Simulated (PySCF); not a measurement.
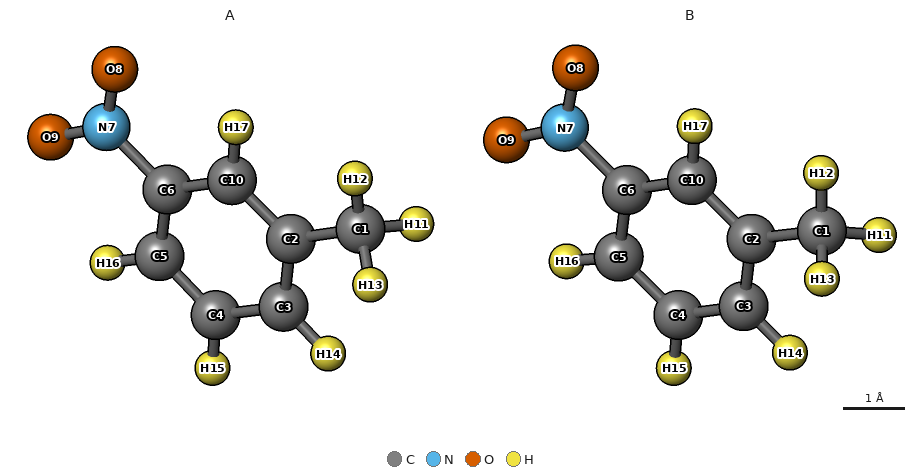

Two geometries of C7H7NO2, drawn at one scale. One is the start of a relaxation, the other its converged end. Style: ball-and-stick. Shown at a tilt.

All numbers below come from PBE0-D3(BJ)/def2-SVP geometry optimisation, gas phase in PySCF. 

### Which one is relaxed?

Structure B is the relaxed one. The start comes from GFN2-xTB. Its atoms were then displaced at random by about 0.01 Å. After 7 geometry steps the energy has fallen by 3.96 kcal/mol. H13 moves most after the best rigid fit: 0.23 Å. Largest moves by element: H 0.23 Å, O 0.11 Å, C 0.05 Å, N 0.04 Å. Near-neighbour distances that change, for instance: C3–C4 1.434 → 1.393 Å, C1–H12 1.061 → 1.098 Å, C4–C5 1.358 → 1.392 Å, C10–H17 1.064 → 1.091 Å. Among the angles between lasting bonds that change: H11–C1–H13 103.3° → 107.1°, C5–C4–H15 122.9° → 119.7°, C3–C4–H15 117.2° → 120.0°.

Time and hardware: the PBE0-D3(BJ)/def2-SVP geometry optimisation behind this (17 atoms in its input) needed 1.7 min (wall time) on one thread of Arm Neoverse V2, with a peak memory of 0.72 GiB. The host was shared, so the time is rough.
